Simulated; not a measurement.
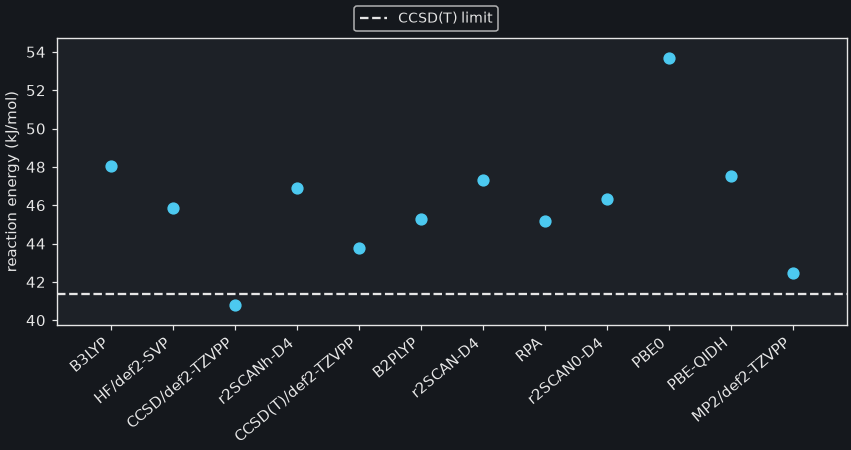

Electronic reaction energy of CH₇AlBN ([CH3][AlH][BH]N) → CH₇AlBN ([BH2][Al]([CH3])[NH2]) (SMILES in brackets) at several levels (functionals in def2-TZVPP unless a basis is named), isolated molecules at PBE0-D4 triple-zeta geometries, minima by their frequencies, no zero-point or thermal terms. The line is frozen-core CCSD(T) at the basis limit (MP2 extrapolated from triple and quadruple zeta, plus CCSD(T) less MP2 in a smaller set). B2PLYP, RPA and PBE-QIDH hold a correlation term that converges slowly with the basis, so part of the distance to the limit is basis error. No dispersion term is added to B3LYP, B2PLYP, PBE0 and PBE-QIDH. The distance of HF/def2-SVP, CCSD/def2-TZVPP, CCSD(T)/def2-TZVPP and MP2/def2-TZVPP to the limit includes basis error.

**Which level comes closest to the line (CCSD(T) limit), and which misses most?**

Closest CCSD/def2-TZVPP (40.8 kJ/mol), against 41.4 kJ/mol; farthest PBE0 (53.7 kJ/mol).

**Give the values.**

```csv
level,kJ/mol,less CCSD(T) limit
B3LYP,48.0,6.7
HF/def2-SVP,45.9,4.5
CCSD/def2-TZVPP,40.8,−0.6
r2SCANh-D4,46.9,5.5
CCSD(T)/def2-TZVPP,43.8,2.4
B2PLYP,45.3,3.9
r2SCAN-D4,47.3,5.9
RPA,45.2,3.8
r2SCAN0-D4,46.3,4.9
PBE0,53.7,12.3
PBE-QIDH,47.5,6.1
MP2/def2-TZVPP,42.5,1.1
CCSD(T) limit,41.4,0.0
```

Known limits of this run: one conformer of each flexible molecule.
